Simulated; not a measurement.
**CH9AsSSi2 (SMILES [SiH3]SC[SiH2][AsH2]): density, localisation and related maps**

```yaml
atoms:
  - { symbol: Si, position_ang: [-1.8062, 2.0883, 0.5648] }
  - { symbol: S, position_ang: [-0.2935, 1.0877, 1.7203] }
  - { symbol: C, position_ang: [0.7337, 0.2808, 0.4148] }
  - { symbol: Si, position_ang: [0.2271, -1.5247, 0.1160] }
  - { symbol: As, position_ang: [1.5757, -2.6159, -1.5280] }
  - { symbol: H, position_ang: [-2.6617, 2.7854, 1.5463] }
  - { symbol: H, position_ang: [-1.1911, 3.0610, -0.3676] }
  - { symbol: H, position_ang: [-2.6133, 1.1348, -0.2290] }
  - { symbol: H, position_ang: [0.7086, 0.8643, -0.5067] }
  - { symbol: H, position_ang: [1.7613, 0.3214, 0.7772] }
  - { symbol: H, position_ang: [-1.1760, -1.5825, -0.3526] }
  - { symbol: H, position_ang: [0.3579, -2.2867, 1.3775] }
  - { symbol: H, position_ang: [2.8913, -2.1388, -0.9573] }
  - { symbol: H, position_ang: [1.4733, -1.5043, -2.5469] }
```

Level of theory: RHF/def2-SVP.

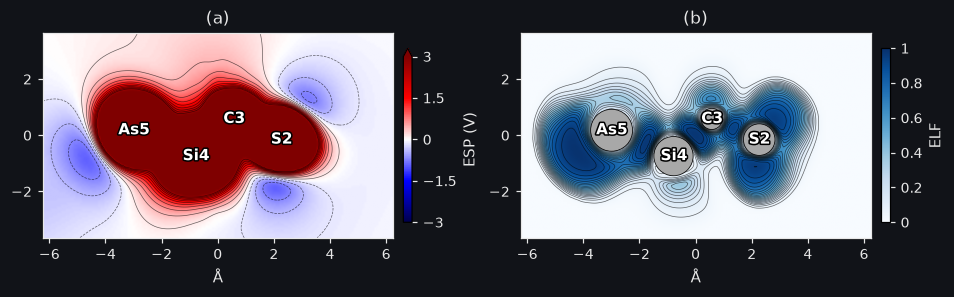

Figure 1. (a) electrostatic potential; (b) electron localisation function on the plane of atoms C3, Si4 and As5. Grey discs cover the atomic cores in the ELF map.

> Read the bonding off the picture.

The plane passes through S, C, Si and As nuclei. C–S (1.85 Å): the ELF peaks at about 0.95 between the atoms (a shared electron pair). C–Si (1.90 Å): the ELF peaks at about 1 between the atoms: a shared electron pair. Si–As (2.39 Å): the ELF peaks at about 0.95 between the atoms, as expected for a covalent bond. The ELF also peaks beside S2 and As5, away from the bonds: lone-pair regions. In this plane, outside the dense part of the molecule, the potential is most negative (−0.9 V) near S2.

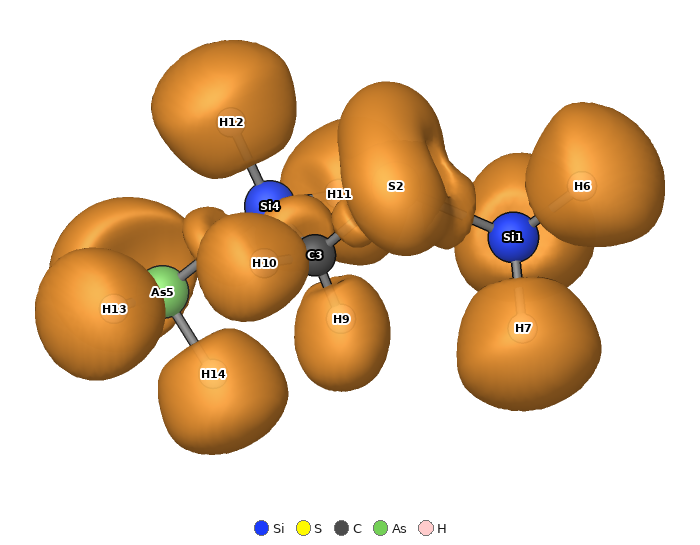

Figure 2. Isosurface of the electron localisation function at 0.8 (orange), seen at a tilt. Core shells and regions of very low density are left out.

> Identify the bonds, lone pairs and shells in this picture.

The ELF exceeds this value in one region between bonded As–Si atoms (shared pairs), one region between bonded C–S atoms (shared pairs), one region between bonded C–Si atoms (shared pairs), nine regions around hydrogen nuclei, one region on S in which the atom's valence shell and bonds are merged and one lobe on As, pointing away from the bonds (lone pairs).

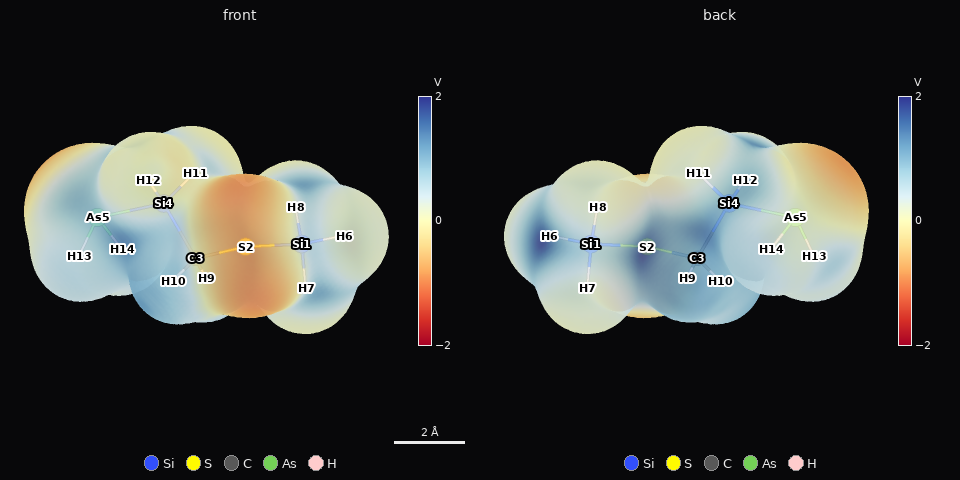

Figure 3. The electrostatic potential painted on the density surface at 0.002 e/bohr³, seen from the front and from behind; the colour scale runs from red (negative) to blue (positive).

> Which sites attract a positive test charge, and which a negative one?

A positive charge is drawn to the negative regions and a negative charge to the positive ones. The most negative region (about −0.9 V) lies over S2, the most positive (about +1.7 V) over Si1.

Timing: the run behind this (14 atoms in its input) took 61 s on 2 threads of Intel Xeon Platinum 8259CL (Skylake/Cascade Lake), with a peak memory of 0.42 GiB. The command was `dft run input.yaml --threads 2 --pin off --max-ram 3072MiB --backend cpu --events-out ev --progress --plain --runs-dir out`. The host was shared, so the time is rough. The program was a development build.
